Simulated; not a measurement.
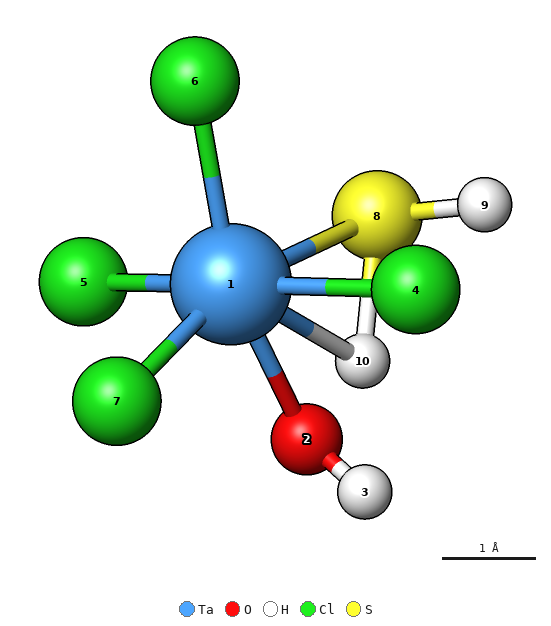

Figure 1. The starting structure (ball-and-stick view, seen at a tilt; atoms are numbered from 1 in the order of the input). Sticks mark near contacts. Bond lengths as drawn: Cl–Ta 2.31 to 2.37 Å, H–O 0.98 Å, H–S 1.36 to 1.61 Å, H–Ta 2.42 Å, O–Ta 2.11 Å and S–Ta 2.72 Å.

## Molecular dynamics, with input and output: TaH3SCl4O (part 1 of 3)

TaH3SCl4O, computed with RKS PBE/def2-SVP.

It belongs to a series of runs on one base structure; here: dynamics from the highest image of the converged band. Figures and captions count atoms from 1; the log counts them from 0 in places.

### Input file
```yaml
crystal:
  periodic: [false, false, false]
  atoms:
    - { symbol: Ta, position_ang: [-0.04392, 0.195708, 0.181472] }
    - { symbol: O, position_ang: [1.98866, -0.346005, 0.38805] }
    - { symbol: H, position_ang: [2.228238, -0.970289, 1.10255] }
    - { symbol: Cl, position_ang: [-0.17804, -0.261813, 2.502622] }
    - { symbol: Cl, position_ang: [0.548864, 0.96178, -1.941224] }
    - { symbol: Cl, position_ang: [-1.97851, 1.452155, 0.264158] }
    - { symbol: Cl, position_ang: [-0.725042, -1.911711, -0.478518] }
    - { symbol: S, position_ang: [1.499277, 2.322032, 0.879052] }
    - { symbol: H, position_ang: [1.351216, 2.19478, 2.228809] }
    - { symbol: H, position_ang: [2.209358, 0.888663, 0.714429] }
basis:
  gaussian: { orbitals: def2-SVP }
hamiltonian:
  xc: pbe
md:
  timestep: 0.5
  n_steps: 200
  ensemble: nve
  temperature: 300.0
  initial_velocities: maxwell_boltzmann
  seed: 8948
```

Run on 4 threads of Arm Neoverse V1, 24 GiB of memory available, shared host.

Launched with:
```bash
dft run input.yaml --threads 4 --pin off --max-ram 5120MiB --backend cpu --events-out ev --progress --plain --runs-dir out
```

### What the program printed
```
Engine: dft, aarch64-unknown-linux-gnu
Functional definition: PBE
  parameter kappa = 0.804
  parameter beta = 0.06672455060314922
  exchange = pbe_x(kappa = kappa, mu = beta*pi^2/3)
  correlation = pbe_c(beta = beta)
1606 factors; their error is unknown
mean field evaluation 1: about -64528.5744 eV, gradient 5.6e1 eV
mean field evaluation 2: about -64349.3010 eV, gradient 2.4e2 eV
mean field evaluation 4: about -64532.7425 eV, gradient 2.8e1 eV
mean field evaluation 8: about -64534.6072 eV, gradient 3.5e-1 eV
mean field evaluation 16: about -64534.5179 eV, gradient 3.0e-3 eV
mean field -64534.51786537 eV, -2371.5997884851 hartree, gradient 2.7e-5 eV, S^2 0.000000; 0 other end points of the search recorded, 0 dependent functions left out
the calculation of the forces begins
reference -64534.51793057 eV, -2371.5997908809 hartree; 54, 54 occupied and 97, 97 virtual orbitals, 1606 factors
md step     0: t =     0.00 fs  T =   300.0 K  F+E_penalty+E_count = -64534.51786537 eV  E_kin = 0.310224 eV  conserved = -64534.20764137 eV  (34 SCF iters)
these checks for a lower state are left out or cut short: starts, cluster_reference, orbital_swaps, neighbouring_geometries, increment
1606 factors; their error is unknown
mean field -64534.51486170 eV, -2371.5996781022 hartree, gradient 2.2e-5 eV, S^2 0.000000; 0 other end points of the search recorded, 0 dependent functions left out
the calculation of the forces begins
reference -64534.51492689 eV, -2371.5996804978 hartree; 54, 54 occupied and 97, 97 virtual orbitals, 1606 factors
md step     1: t =     0.50 fs  T =   297.1 K  F+E_penalty+E_count = -64534.51486170 eV  E_kin = 0.307275 eV  conserved = -64534.20758652 eV  (33 SCF iters)
[... from here on the SCF iterations and repeated set-up lines of each step are left out, up to the last step ...]
md step     2: t =     1.00 fs  T =   289.8 K  F+E_penalty+E_count = -64534.50711706 eV  E_kin = 0.299727 eV  conserved = -64534.20738982 eV  (33 SCF iters)
md step     3: t =     1.50 fs  T =   281.0 K  F+E_penalty+E_count = -64534.49774577 eV  E_kin = 0.290605 eV  conserved = -64534.20714094 eV  (34 SCF iters)
md step     4: t =     2.00 fs  T =   274.3 K  F+E_penalty+E_count = -64534.49058621 eV  E_kin = 0.283604 eV  conserved = -64534.20698233 eV  (34 SCF iters)
md step     5: t =     2.50 fs  T =   271.8 K  F+E_penalty+E_count = -64534.48806699 eV  E_kin = 0.281059 eV  conserved = -64534.20700835 eV  (33 SCF iters)
md step     6: t =     3.00 fs  T =   273.3 K  F+E_penalty+E_count = -64534.48979696 eV  E_kin = 0.282604 eV  conserved = -64534.20719290 eV  (34 SCF iters)
md step     7: t =     3.50 fs  T =   276.1 K  F+E_penalty+E_count = -64534.49295439 eV  E_kin = 0.285544 eV  conserved = -64534.20741037 eV  (34 SCF iters)
md step     8: t =     4.00 fs  T =   277.2 K  F+E_penalty+E_count = -64534.49415805 eV  E_kin = 0.286625 eV  conserved = -64534.20753344 eV  (34 SCF iters)
md step     9: t =     4.50 fs  T =   274.5 K  F+E_penalty+E_count = -64534.49141386 eV  E_kin = 0.283904 eV  conserved = -64534.20751009 eV  (33 SCF iters)
md step    10: t =     5.00 fs  T =   268.5 K  F+E_penalty+E_count = -64534.48497147 eV  E_kin = 0.277602 eV  conserved = -64534.20736979 eV  (33 SCF iters)
md step    11: t =     5.50 fs  T =   260.9 K  F+E_penalty+E_count = -64534.47693045 eV  E_kin = 0.269745 eV  conserved = -64534.20718511 eV  (34 SCF iters)
md step    12: t =     6.00 fs  T =   254.4 K  F+E_penalty+E_count = -64534.47014634 eV  E_kin = 0.263117 eV  conserved = -64534.20702953 eV  (33 SCF iters)
md step    13: t =     6.50 fs  T =   251.5 K  F+E_penalty+E_count = -64534.46707356 eV  E_kin = 0.260119 eV  conserved = -64534.20695474 eV  (34 SCF iters)
md step    14: t =     7.00 fs  T =   253.3 K  F+E_penalty+E_count = -64534.46892244 eV  E_kin = 0.261938 eV  conserved = -64534.20698482 eV  (33 SCF iters)
md step    15: t =     7.50 fs  T =   259.3 K  F+E_penalty+E_count = -64534.47526070 eV  E_kin = 0.268145 eV  conserved = -64534.20711604 eV  (34 SCF iters)
md step    16: t =     8.00 fs  T =   267.6 K  F+E_penalty+E_count = -64534.48408289 eV  E_kin = 0.276767 eV  conserved = -64534.20731629 eV  (34 SCF iters)
md step    17: t =     8.50 fs  T =   275.4 K  F+E_penalty+E_count = -64534.49234992 eV  E_kin = 0.284825 eV  conserved = -64534.20752451 eV  (33 SCF iters)
md step    18: t =     9.00 fs  T =   279.8 K  F+E_penalty+E_count = -64534.49696748 eV  E_kin = 0.289304 eV  conserved = -64534.20766374 eV  (33 SCF iters)
md step    19: t =     9.50 fs  T =   278.8 K  F+E_penalty+E_count = -64534.49599883 eV  E_kin = 0.288332 eV  conserved = -64534.20766703 eV  (33 SCF iters)
md step    20: t =    10.00 fs  T =   272.8 K  F+E_penalty+E_count = -64534.48965104 eV  E_kin = 0.282127 eV  conserved = -64534.20752355 eV  (32 SCF iters)
md step    21: t =    10.50 fs  T =   264.1 K  F+E_penalty+E_count = -64534.48036790 eV  E_kin = 0.273061 eV  conserved = -64534.20730712 eV  (33 SCF iters)
md step    22: t =    11.00 fs  T =   255.8 K  F+E_penalty+E_count = -64534.47165275 eV  E_kin = 0.264507 eV  conserved = -64534.20714620 eV  (33 SCF iters)
md step    23: t =    11.50 fs  T =   250.4 K  F+E_penalty+E_count = -64534.46611686 eV  E_kin = 0.258983 eV  conserved = -64534.20713406 eV  (33 SCF iters)
md step    24: t =    12.00 fs  T =   248.3 K  F+E_penalty+E_count = -64534.46406939 eV  E_kin = 0.256812 eV  conserved = -64534.20725724 eV  (33 SCF iters)
md step    25: t =    12.50 fs  T =   247.8 K  F+E_penalty+E_count = -64534.46369723 eV  E_kin = 0.256284 eV  conserved = -64534.20741331 eV  (33 SCF iters)
md step    26: t =    13.00 fs  T =   246.7 K  F+E_penalty+E_count = -64534.46258382 eV  E_kin = 0.255085 eV  conserved = -64534.20749883 eV  (33 SCF iters)
md step    27: t =    13.50 fs  T =   243.5 K  F+E_penalty+E_count = -64534.45930008 eV  E_kin = 0.251824 eV  conserved = -64534.20747653 eV  (31 SCF iters)
md step    28: t =    14.00 fs  T =   238.5 K  F+E_penalty+E_count = -64534.45404834 eV  E_kin = 0.246673 eV  conserved = -64534.20737538 eV  (33 SCF iters)
md step    29: t =    14.50 fs  T =   233.1 K  F+E_penalty+E_count = -64534.44829311 eV  E_kin = 0.241043 eV  conserved = -64534.20725043 eV  (33 SCF iters)
md step    30: t =    15.00 fs  T =   229.0 K  F+E_penalty+E_count = -64534.44393151 eV  E_kin = 0.236781 eV  conserved = -64534.20715023 eV  (32 SCF iters)
md step    31: t =    15.50 fs  T =   227.7 K  F+E_penalty+E_count = -64534.44251871 eV  E_kin = 0.235415 eV  conserved = -64534.20710399 eV  (33 SCF iters)
md step    32: t =    16.00 fs  T =   229.8 K  F+E_penalty+E_count = -64534.44476580 eV  E_kin = 0.237641 eV  conserved = -64534.20712469 eV  (32 SCF iters)
md step    33: t =    16.50 fs  T =   235.1 K  F+E_penalty+E_count = -64534.45031211 eV  E_kin = 0.243101 eV  conserved = -64534.20721089 eV  (31 SCF iters)
md step    34: t =    17.00 fs  T =   242.2 K  F+E_penalty+E_count = -64534.45775696 eV  E_kin = 0.250414 eV  conserved = -64534.20734325 eV  (31 SCF iters)
md step    35: t =    17.50 fs  T =   249.0 K  F+E_penalty+E_count = -64534.46499389 eV  E_kin = 0.257513 eV  conserved = -64534.20748122 eV  (32 SCF iters)
md step    36: t =    18.00 fs  T =   253.7 K  F+E_penalty+E_count = -64534.46988995 eV  E_kin = 0.262327 eV  conserved = -64534.20756338 eV  (32 SCF iters)
md step    37: t =    18.50 fs  T =   255.0 K  F+E_penalty+E_count = -64534.47123637 eV  E_kin = 0.263704 eV  conserved = -64534.20753252 eV  (31 SCF iters)
md step    38: t =    19.00 fs  T =   253.6 K  F+E_penalty+E_count = -64534.46960334 eV  E_kin = 0.262230 eV  conserved = -64534.20737331 eV  (32 SCF iters)
md step    39: t =    19.50 fs  T =   251.8 K  F+E_penalty+E_count = -64534.46750457 eV  E_kin = 0.260356 eV  conserved = -64534.20714815 eV  (32 SCF iters)
md step    40: t =    20.00 fs  T =   252.8 K  F+E_penalty+E_count = -64534.46839089 eV  E_kin = 0.261407 eV  conserved = -64534.20698397 eV  (33 SCF iters)
md step    41: t =    20.50 fs  T =   258.9 K  F+E_penalty+E_count = -64534.47472888 eV  E_kin = 0.267734 eV  conserved = -64534.20699450 eV  (32 SCF iters)
md step    42: t =    21.00 fs  T =   269.9 K  F+E_penalty+E_count = -64534.48633084 eV  E_kin = 0.279140 eV  conserved = -64534.20719086 eV  (32 SCF iters)
md step    43: t =    21.50 fs  T =   283.1 K  F+E_penalty+E_count = -64534.50020155 eV  E_kin = 0.292730 eV  conserved = -64534.20747151 eV  (33 SCF iters)
md step    44: t =    22.00 fs  T =   294.3 K  F+E_penalty+E_count = -64534.51205220 eV  E_kin = 0.304353 eV  conserved = -64534.20769920 eV  (33 SCF iters)
md step    45: t =    22.50 fs  T =   300.4 K  F+E_penalty+E_count = -64534.51837517 eV  E_kin = 0.310587 eV  conserved = -64534.20778847 eV  (33 SCF iters)
md step    46: t =    23.00 fs  T =   299.8 K  F+E_penalty+E_count = -64534.51779064 eV  E_kin = 0.310058 eV  conserved = -64534.20773286 eV  (33 SCF iters)
md step    47: t =    23.50 fs  T =   293.6 K  F+E_penalty+E_count = -64534.51120285 eV  E_kin = 0.303625 eV  conserved = -64534.20757788 eV  (33 SCF iters)
md step    48: t =    24.00 fs  T =   284.1 K  F+E_penalty+E_count = -64534.50112221 eV  E_kin = 0.293739 eV  conserved = -64534.20738338 eV  (33 SCF iters)
md step    49: t =    24.50 fs  T =   274.2 K  F+E_penalty+E_count = -64534.49072143 eV  E_kin = 0.283520 eV  conserved = -64534.20720104 eV  (33 SCF iters)
md step    50: t =    25.00 fs  T =   266.8 K  F+E_penalty+E_count = -64534.48297006 eV  E_kin = 0.275896 eV  conserved = -64534.20707399 eV  (32 SCF iters)
md step    51: t =    25.50 fs  T =   263.9 K  F+E_penalty+E_count = -64534.47990901 eV  E_kin = 0.272870 eV  conserved = -64534.20703905 eV  (32 SCF iters)
md step    52: t =    26.00 fs  T =   265.9 K  F+E_penalty+E_count = -64534.48207334 eV  E_kin = 0.274956 eV  conserved = -64534.20711747 eV  (31 SCF iters)
md step    53: t =    26.50 fs  T =   271.7 K  F+E_penalty+E_count = -64534.48822272 eV  E_kin = 0.280932 eV  conserved = -64534.20729036 eV  (32 SCF iters)
md step    54: t =    27.00 fs  T =   278.7 K  F+E_penalty+E_count = -64534.49570766 eV  E_kin = 0.288224 eV  conserved = -64534.20748360 eV  (32 SCF iters)
md step    55: t =    27.50 fs  T =   284.4 K  F+E_penalty+E_count = -64534.50165669 eV  E_kin = 0.294069 eV  conserved = -64534.20758780 eV  (31 SCF iters)
md step    56: t =    28.00 fs  T =   287.3 K  F+E_penalty+E_count = -64534.50462166 eV  E_kin = 0.297094 eV  conserved = -64534.20752719 eV  (32 SCF iters)
md step    57: t =    28.50 fs  T =   288.5 K  F+E_penalty+E_count = -64534.50564531 eV  E_kin = 0.298310 eV  conserved = -64534.20733509 eV  (32 SCF iters)
md step    58: t =    29.00 fs  T =   290.6 K  F+E_penalty+E_count = -64534.50767571 eV  E_kin = 0.300517 eV  conserved = -64534.20715897 eV  (32 SCF iters)
md step    59: t =    29.50 fs  T =   296.1 K  F+E_penalty+E_count = -64534.51333996 eV  E_kin = 0.306187 eV  conserved = -64534.20715330 eV  (32 SCF iters)
md step    60: t =    30.00 fs  T =   304.9 K  F+E_penalty+E_count = -64534.52267035 eV  E_kin = 0.315326 eV  conserved = -64534.20734415 eV  (32 SCF iters)
md step    61: t =    30.50 fs  T =   314.4 K  F+E_penalty+E_count = -64534.53272398 eV  E_kin = 0.325118 eV  conserved = -64534.20760597 eV  (33 SCF iters)
md step    62: t =    31.00 fs  T =   320.7 K  F+E_penalty+E_count = -64534.53943422 eV  E_kin = 0.331663 eV  conserved = -64534.20777144 eV  (32 SCF iters)
md step    63: t =    31.50 fs  T =   321.4 K  F+E_penalty+E_count = -64534.54013233 eV  E_kin = 0.332381 eV  conserved = -64534.20775178 eV  (33 SCF iters)
md step    64: t =    32.00 fs  T =   316.6 K  F+E_penalty+E_count = -64534.53495510 eV  E_kin = 0.327385 eV  conserved = -64534.20756978 eV  (32 SCF iters)
md step    65: t =    32.50 fs  T =   308.7 K  F+E_penalty+E_count = -64534.52658614 eV  E_kin = 0.319272 eV  conserved = -64534.20731404 eV  (33 SCF iters)
md step    66: t =    33.00 fs  T =   301.6 K  F+E_penalty+E_count = -64534.51893137 eV  E_kin = 0.311848 eV  conserved = -64534.20708334 eV  (32 SCF iters)
md step    67: t =    33.50 fs  T =   298.5 K  F+E_penalty+E_count = -64534.51557658 eV  E_kin = 0.308624 eV  conserved = -64534.20695241 eV  (32 SCF iters)
md step    68: t =    34.00 fs  T =   301.3 K  F+E_penalty+E_count = -64534.51857390 eV  E_kin = 0.311610 eV  conserved = -64534.20696386 eV  (31 SCF iters)
md step    69: t =    34.50 fs  T =   310.1 K  F+E_penalty+E_count = -64534.52774843 eV  E_kin = 0.320623 eV  conserved = -64534.20712591 eV  (31 SCF iters)
md step    70: t =    35.00 fs  T =   322.2 K  F+E_penalty+E_count = -64534.54057909 eV  E_kin = 0.333170 eV  conserved = -64534.20740924 eV  (32 SCF iters)
md step    71: t =    35.50 fs  T =   333.6 K  F+E_penalty+E_count = -64534.55271224 eV  E_kin = 0.344973 eV  conserved = -64534.20773972 eV  (31 SCF iters)
md step    72: t =    36.00 fs  T =   339.6 K  F+E_penalty+E_count = -64534.55919108 eV  E_kin = 0.351193 eV  conserved = -64534.20799798 eV  (32 SCF iters)
md step    73: t =    36.50 fs  T =   336.8 K  F+E_penalty+E_count = -64534.55634387 eV  E_kin = 0.348296 eV  conserved = -64534.20804763 eV  (32 SCF iters)
md step    74: t =    37.00 fs  T =   325.0 K  F+E_penalty+E_count = -64534.54384246 eV  E_kin = 0.336038 eV  conserved = -64534.20780421 eV  (31 SCF iters)
md step    75: t =    37.50 fs  T =   308.0 K  F+E_penalty+E_count = -64534.52585671 eV  E_kin = 0.318534 eV  conserved = -64534.20732279 eV  (31 SCF iters)
md step    76: t =    38.00 fs  T =   293.2 K  F+E_penalty+E_count = -64534.51005220 eV  E_kin = 0.303227 eV  conserved = -64534.20682493 eV  (32 SCF iters)
md step    77: t =    38.50 fs  T =   287.8 K  F+E_penalty+E_count = -64534.50415740 eV  E_kin = 0.297567 eV  conserved = -64534.20659021 eV  (31 SCF iters)
md step    78: t =    39.00 fs  T =   295.0 K  F+E_penalty+E_count = -64534.51178192 eV  E_kin = 0.305023 eV  conserved = -64534.20675941 eV  (31 SCF iters)
md step    79: t =    39.50 fs  T =   312.5 K  F+E_penalty+E_count = -64534.53033773 eV  E_kin = 0.323110 eV  conserved = -64534.20722729 eV  (31 SCF iters)
md step    80: t =    40.00 fs  T =   333.5 K  F+E_penalty+E_count = -64534.55260838 eV  E_kin = 0.344880 eV  conserved = -64534.20772803 eV  (32 SCF iters)
md step    81: t =    40.50 fs  T =   350.7 K  F+E_penalty+E_count = -64534.57072911 eV  E_kin = 0.362703 eV  conserved = -64534.20802579 eV  (32 SCF iters)
md step    82: t =    41.00 fs  T =   359.5 K  F+E_penalty+E_count = -64534.57981922 eV  E_kin = 0.371784 eV  conserved = -64534.20803521 eV  (33 SCF iters)
md step    83: t =    41.50 fs  T =   359.3 K  F+E_penalty+E_count = -64534.57940952 eV  E_kin = 0.371593 eV  conserved = -64534.20781602 eV  (31 SCF iters)
md step    84: t =    42.00 fs  T =   353.1 K  F+E_penalty+E_count = -64534.57264886 eV  E_kin = 0.365152 eV  conserved = -64534.20749661 eV  (32 SCF iters)
md step    85: t =    42.50 fs  T =   345.4 K  F+E_penalty+E_count = -64534.56437693 eV  E_kin = 0.357176 eV  conserved = -64534.20720139 eV  (31 SCF iters)
md step    86: t =    43.00 fs  T =   340.5 K  F+E_penalty+E_count = -64534.55916000 eV  E_kin = 0.352143 eV  conserved = -64534.20701668 eV  (31 SCF iters)
md step    87: t =    43.50 fs  T =   341.3 K  F+E_penalty+E_count = -64534.55988382 eV  E_kin = 0.352901 eV  conserved = -64534.20698302 eV  (32 SCF iters)
```

Cost: the PBE/def2-SVP dynamics run behind this (10 atoms in its input) took 10 min (wall time) on 4 threads of Arm Neoverse V1. The machine was shared with other jobs. The program was a development build.
